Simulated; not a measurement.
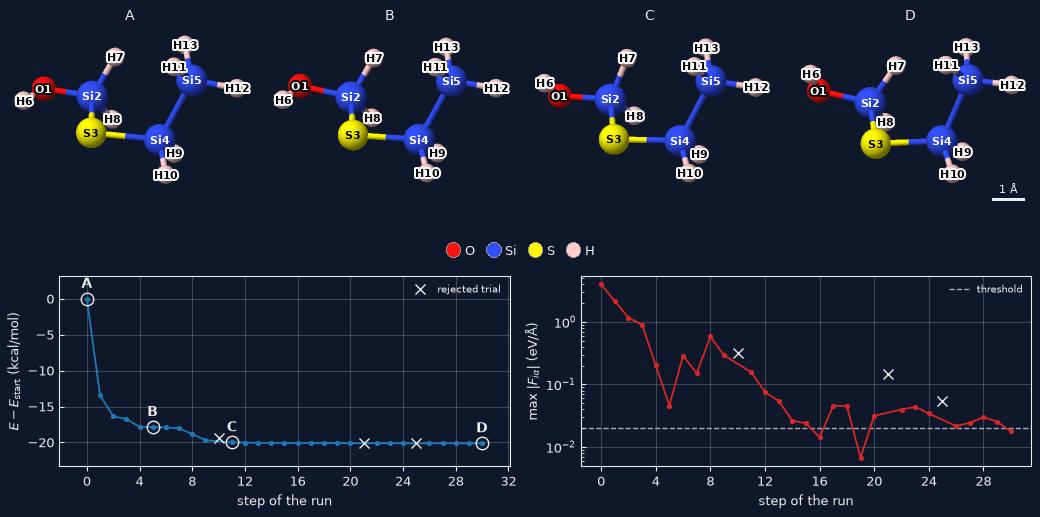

Frames of a relaxation of Si3H8SO, marked on the history of the run. Style: ball-and-stick. Shown at a tilt.

The run prepares the start of a later molecular dynamics calculation, from a guessed geometry.

These are results of RKS PBE-D4/STO-3G, not measurements.

The input:
```yaml
crystal:
  periodic: [false, false, false]
  atoms:
    - { symbol: O, position_ang: [-3.3579, 0.1532, 0.5957] }
    - { symbol: Si, position_ang: [-1.9444, -0.2066, -0.0688] }
    - { symbol: S, position_ang: [-0.6675, -0.3668, 1.5874] }
    - { symbol: Si, position_ang: [1.1948, -0.8531, 0.4664] }
    - { symbol: Si, position_ang: [2.0458, 0.9234, -0.6743] }
    - { symbol: H, position_ang: [-3.4165, 0.2259, 1.553] }
    - { symbol: H, position_ang: [-1.4513, 0.8782, -0.9603] }
    - { symbol: H, position_ang: [-2.0025, -1.4802, -0.7823] }
    - { symbol: H, position_ang: [0.7922, -1.9518, -0.4252] }
    - { symbol: H, position_ang: [2.1176, -1.3964, 1.4605] }
    - { symbol: H, position_ang: [2.3545, 2.0443, 0.2979] }
    - { symbol: H, position_ang: [3.3129, 0.5315, -1.3376] }
    - { symbol: H, position_ang: [1.0427, 1.4637, -1.6975] }
basis:
  gaussian: { orbitals: STO-3G }
hamiltonian:
  xc: pbe
  dispersion: d4
relax:
  f_tol: 0.02
  max_steps: 40
scf:
  lower_state_search: "off"
```

Command:
```bash
dft run input.yaml --threads 1 --pin off --max-ram 2048MiB --backend cpu --events-out ev --progress --plain --runs-dir out
```

Q: What happens along the run?

A: After 27 accepted moves (30 points after the start) the energy has fallen by 20.1 kcal/mol. The largest force component goes from 4 to 0.018 eV/Å. The line search rejected the trial steps at points 10, 21, 25 of the run, counted from 0. The forces were under the threshold at step 16 (counted from 0), but the run went on from there. The largest move after the best rigid fit is that of H6, 0.91 Å. By element the largest moves are H 0.91 Å, S 0.38 Å, Si 0.21 Å, O 0.17 Å. Some distances before and after: O1–Si2 1.603 → 1.729 Å, S3–Si4 2.227 → 2.136 Å, Si5–H13 1.531 → 1.455 Å, O1–H6 0.962 → 1.035 Å. Among the angles between lasting bonds that change: Si2–O1–H6 118.9° → 102.9°, O1–Si2–S3 103.1° → 110.9°, O1–Si2–H8 111.3° → 104.2°. Among other motions, groups turn about O1–Si2 by about 65°. From step 0 to 5: O1 moves most (0.20 Å), energy −17.9 kcal/mol. From step 5 to 11: H6 moves most (0.54 Å), energy −2.13 kcal/mol. From step 11 to 30: H atoms move most (0.42 Å), energy −0.13 kcal/mol.

Limits of the set-up: STO-3G is a minimal basis, so the numbers are rough.

The PBE-D4/STO-3G relaxation behind this (13 atoms in its input) took 65 s on one thread of Arm Neoverse V2, with a peak memory of 0.12 GiB. The host was shared, and the program was a development build.
